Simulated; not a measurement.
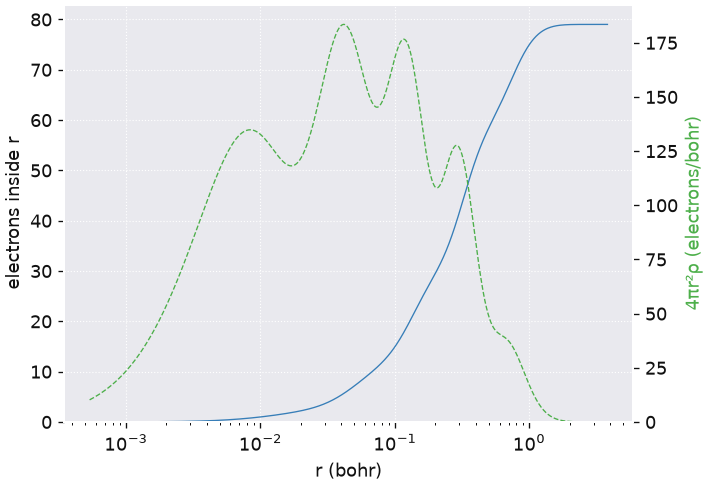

System: Np¹⁴⁺ (Z = 93, 79 electrons), configuration [Xe] 4f14 5d10 6s1 (high spin). All numbers are computed, not measured: scalar-relativistic Kohn-Sham, PBE, spin-polarised, spherical densities, finite nucleus (the in-house radial solver).

The plot shows the number of electrons inside radius r (solid) and the radial density 4πr²ρ (dashed).

Question: What does the plot show?

Answer: The count levels off at 79 electrons. Half of them lie within 0.285 bohr, 90 % within 0.830 bohr and 99 % within 1.36 bohr. The radial density has minima at 0.0171, 0.0737 and 0.205 bohr, where the count stands at 1.8, 10.9 and 30.1; these part the shells that the density resolves.

The run behind this took 0.24 s of wall time on one thread (processor not recorded).
